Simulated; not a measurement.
Geometry relaxation of Er

- system: Er (2 atoms in the cell)
- method: DFT PBE, spin-orbit coupling, plane waves, PAW

The run did not end well. It belongs to a series of runs on one base structure; here: volume 33.537 Å³/atom.

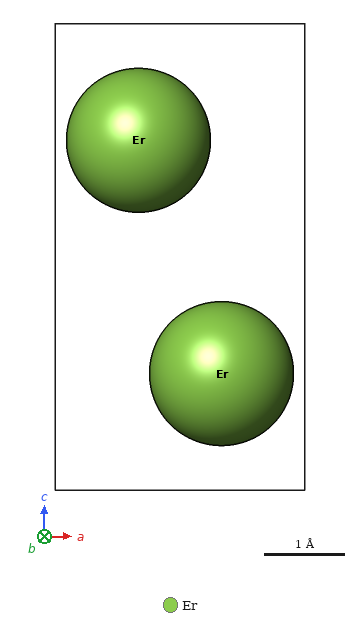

Fig. 1: The structure as given in the input (spheres-only view of the cell of the calculation, along the b axis).

Input file:
```yaml
crystal:
  lattice:
    - [3.6281361007, 0.0, 0.0]
    - [-1.8140680503, 3.1420580316, 0.0]
    - [0.0, 0.0, 5.8837518365]
  atoms:
    - { symbol: Er, position: [0.3333333333, 0.6666666667, 0.75], spin: 2.24, spin_axis: [0.0, 0.0, 1.0] }
    - { symbol: Er, position: [0.6666666667, 0.3333333333, 0.25], spin: 2.24, spin_axis: [0.0, 0.0, 1.0] }
basis:
  ecutwfc: 600
  ecutrho_ratio: 5
kpoints:
  mp_grid: { grid: [14, 14, 8] }
hamiltonian:
  xc: pbe
scf:
  occupations: { method: gaussian, width: 0.05 }
  lower_state_search: light
output:
  forces: true
  stress: true
  eigenvalues: true
  populations: true
magnetization:
  noncollinear: true
  spin_orbit: true
relax:
  f_tol: 0.02
  max_steps: 40
  cell: { stress_tol: 0.2, fix: [volume] }
```

Launch command:
```bash
dft run input.yaml --threads 4 --pin off --max-ram 8192MiB --backend cpu --events-out ev --progress --plain --runs-dir out
```

Output:
```
Er: projections on atomic orbitals take those of the free atom [Kr 4d10] 4f12 5s2 5p6 5d0 6s2, of charge +0.00 (hamiltonian.pseudopotentials.projection_atoms); the dataset's partial waves leave at most 2.3e-4 of an orbital's norm unspanned inside its sphere
band count auto-derived: 60 (N_el = 44.0; filled up to band 44; 54 by the electrons, moments and atoms)
Engine: dft, aarch64-unknown-linux-gnu
Pseudopotentials: kind: paw_fr
Pseudopotential: Er, paw_fr, valence charge 22, recommended cutoff 420 eV (normal), Er.paw#standard-fr
Functional definition: PBE
  parameter kappa = 0.804
  parameter beta = 0.06672455060314922
  exchange = pbe_x(kappa = kappa, mu = beta*pi^2/3)
  correlation = pbe_c(beta = beta)
Crystal: 2 atoms, lattice volume = 67.074 Å³
Basis set: ecut = 600 eV, 2273 PW (Γ), exchange–correlation on 72×72×108 points (8 copies of the dense FFT grid, shifted against one another)
Bands: 60, of which v1, the nominal top of the filled ones, is band 44 counted from 1 (43 counted from 0)
Symmetry: 12 space group operations + 12 with time reversal
Magnetic group: BNS 194.270 (UNI 1500), of the structure as read, at distance tolerance 4.1e-5 Å
k-points: 120 of 1568 (time reversal used)
Projection manifold: j_resolved (fully-relativistic pseudo-atomic orbitals)
Non-local potential: Er, projectors of the file, l = 0: 3, l = 1: 4, l = 2: 4, l = 3: 6
PAW form: soft (Blöchl's): semilocal exchange-correlation on the pseudo side does not see the compensation charge
PAW one-centre angular grid: Er, 590 points (default); XC on 64 Gauss nodes
Initial density: superposition of atomic densities (chi_scale 0.1, normalization cell)
Starting moments: Σ|m| = 4.48 μB on 2 of 2 sites
Initial wavefunctions: pseudopotential atomic-orbital guess
Functional: x = pbe(κ = 0.804, μ = 0.2195149727645171), c = pbe(β = 0.06672455060314922)
iter 1 solved again at ethr=1.69e-3 eV; its pass at ethr=3.10e-3 eV (dr2=7.43e-1 eV) is discarded
SCF iter   1: F=—  HF=-24201.717606 eV  |F-HF|=—  |Δ(HF+E_count)|=         —  Δρ=1.28e-1  dr2=2.14e-1  dr2_m=2.64e0  ethr=1.69e-3  |M|=4.76e0 ∫|m|=4.80e0 μB  |m|>n=0.0e0 m-floor=0.0e0 τ_xc=9.8e-16 mc-row=0.0e0  β_m=0.30  ⟨swp⟩=1.3  Hψ=42919  notcnv=0
Mixer restart at iter 1: flushing history
preconditioner: auto → Kerker (q_TF=auto, 2.543 Å⁻¹)  [metal: Δε(μ)=0.000 eV  Ē_g=9.284 eV  σ=0.050 eV  W_gap=0.00  n_scr=22 (ndim 8)  ℏωp=28.7 eV  f_vac=0.000  D(μ)=23.80/eV (n_scr^D=578)]
spin=Noncollinear: Kerker preconditioning applied to the charge; magnetization (m_x, m_y, m_z) channels mix plain (no charge-response kernel on spin).
SCF iter   2: F=—  HF=-24201.909189 eV  |F-HF|=—  |Δ(HF+E_count)|=   1.92e-1  Δρ=9.59e-2  dr2=8.14e-2  dr2_m=1.47e0  ethr=4.87e-4  |M|=4.74e0 ∫|m|=4.77e0 μB  |m|>n=0.0e0 m-floor=0.0e0 τ_xc=2.1e-3 mc-row=0.0e0  β_m=0.65  ⟨swp⟩=3.0  Hψ=12899  notcnv=0  defer=1
SCF iter   3: F=—  HF=-24203.376330 eV  |F-HF|=—  |Δ(HF+E_count)|=    1.47e0  Δρ=2.46e-2  dr2=3.20e-1  dr2_m=2.66e-3  ethr=1.85e-4  |M|=4.56e0 ∫|m|=4.65e0 μB  |m|>n=0.0e0 m-floor=0.0e0 τ_xc=1.9e-3 mc-row=0.0e0  β_m=0.48  ⟨swp⟩=6.8  Hψ=21995  notcnv=0  defer=533
SCF iter   4: F=—  HF=-24202.123715 eV  |F-HF|=—  |Δ(HF+E_count)|=    1.25e0  Δρ=4.59e-3  dr2=5.54e-3  dr2_m=3.65e-3  ethr=1.85e-4  |M|=4.52e0 ∫|m|=4.61e0 μB  |m|>n=0.0e0 m-floor=0.0e0 τ_xc=1.7e-3 mc-row=0.0e0  β_m=0.74  ⟨swp⟩=5.0  Hψ=19026  notcnv=0  defer=407
SCF iter   5: F=—  HF=-24202.142384 eV  |F-HF|=—  |Δ(HF+E_count)|=         —  Δρ=3.40e-2  dr2=3.68e-1  dr2_m=1.21e-1  ethr=1.26e-5  |M|=4.36e0 ∫|m|=4.46e0 μB  |m|>n=0.0e0 m-floor=0.0e0 τ_xc=1.2e-3 mc-row=0.0e0  β_m=0.74  ⟨swp⟩=2.0  Hψ=11964  notcnv=0  defer=400
```

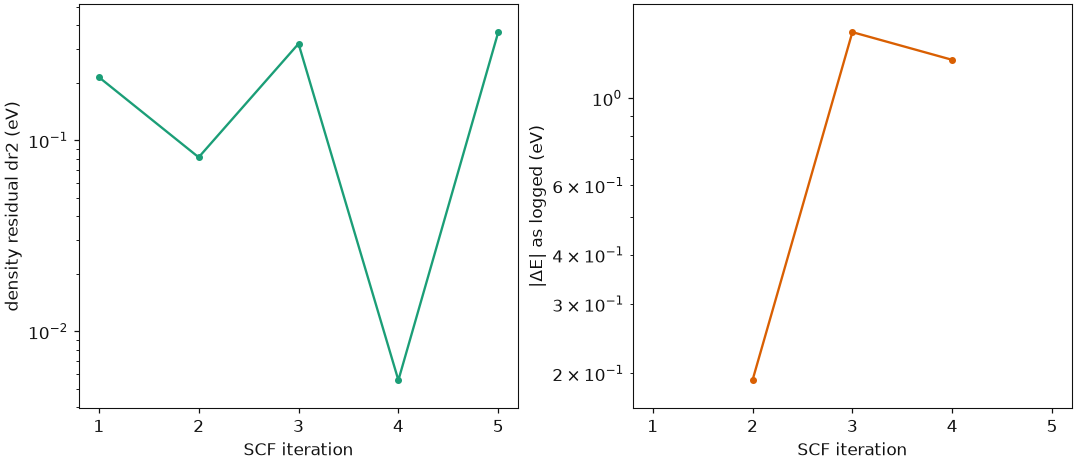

Fig. 2: Convergence of the self-consistent field: density residual dr2 and size of the energy change against the SCF iteration. The run ended after 5 iterations.

```
Mixer restart at iter 5: flushing history
Error: SIGTERM received: cancelled by the caller after 5 completed SCF iterations
```

What the run reported:

| quantity | value |
| --- | --- |
| outcome | stopped at the time limit |
| space group (tolerance 0.01 Å) | P6₃/mmc (194) |
| hardware | 4 threads of Arm Neoverse V2, 24 GiB of memory available, shared host |
| wall time | 4.5 min (CPU time 18 min) |
| peak memory | 2.5 GiB |

The run was cut off by its time limit, so the output is incomplete.
